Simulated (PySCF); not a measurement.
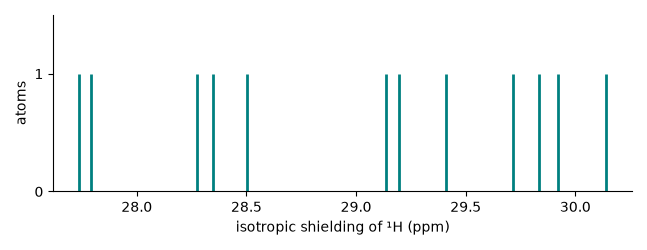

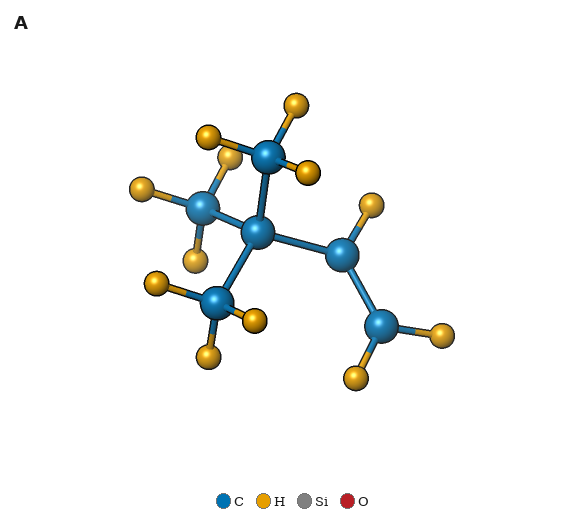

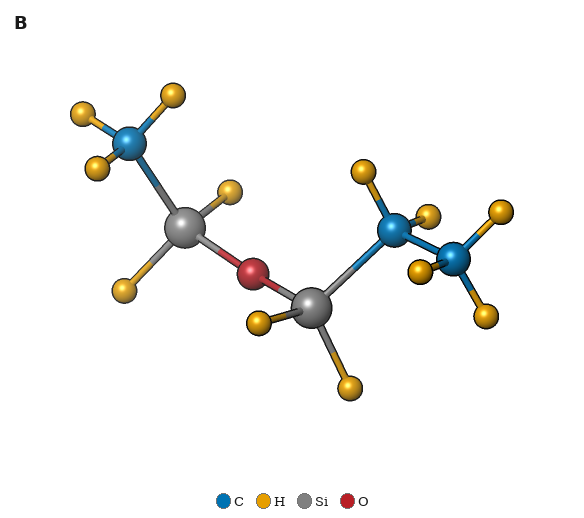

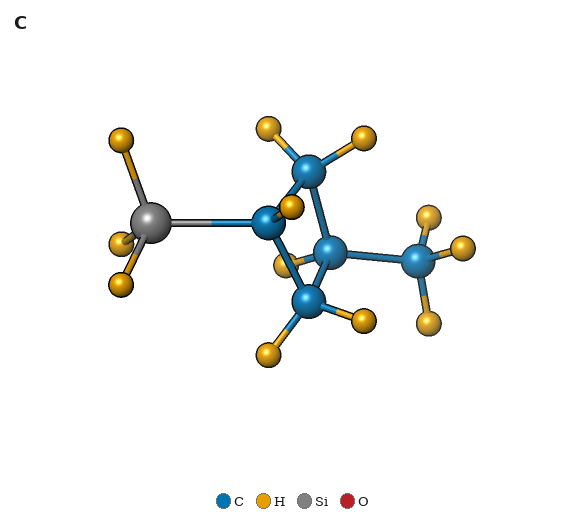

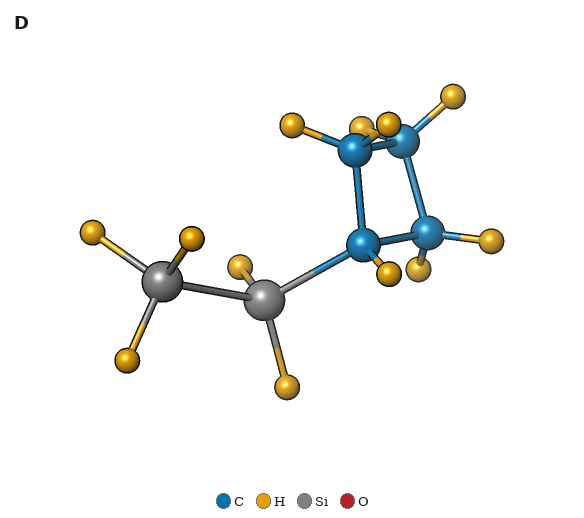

The sticks are computed shieldings of one of the molecules, for one fixed geometry (GFN2-xTB) with near-equal lines merged to their mean. Low shielding means a high chemical shift. Method: GIAO PBE0/pcSseg-1 NMR shielding, non-relativistic, gas phase (PySCF 2.14.0).

**Which molecule gives this pattern?**

D, `[SiH3][SiH2]C1CCC1`. Its 12 H atoms give lines at 27.74, 27.79, 28.28, 28.35, 28.50, 29.14, 29.20, 29.41, 29.71, 29.83, 29.92, 30.14 ppm.

The geometry is semi-empirical. Around Si such bond lengths and angles can be off by a tenth of an ångström or more and by several degrees, and values that hang on the shape move with them.

Time and hardware: 4 timed runs behind this (PBE0/pcSseg-1 NMR shielding; inputs of 18 atoms) needed 18 to 22 s of wall time each, on one thread (processor not recorded).
